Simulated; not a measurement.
The Np³⁴⁺ ion; electrons: [Kr] 4d10 4f13 (4f5/2: 6, 4f7/2: 7). Level of theory: Dirac Kohn-Sham, PBE, spin-unpolarised, spherical densities, finite nucleus. Computed with the in-house radial solver.

Wanted: the electron density ρ(r) on a logarithmic scale.

The density falls from 2.9×10⁶ electrons/bohr³ at the inner end (r = 0.00054 bohr) to 0.001 at r = 1.08 bohr, a common measure of the size of an atom or ion. The steps in the slope mark the shells; the radial density has its minima at 0.018, 0.074 and 0.21 bohr.

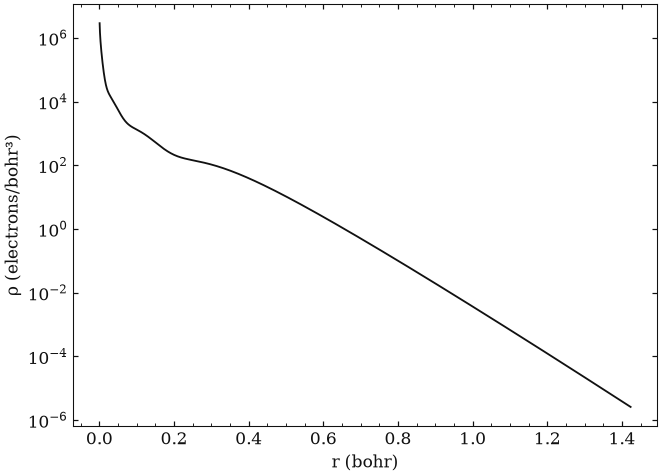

Time and hardware: the run behind this took 0.15 s of wall time on one thread (processor not recorded).
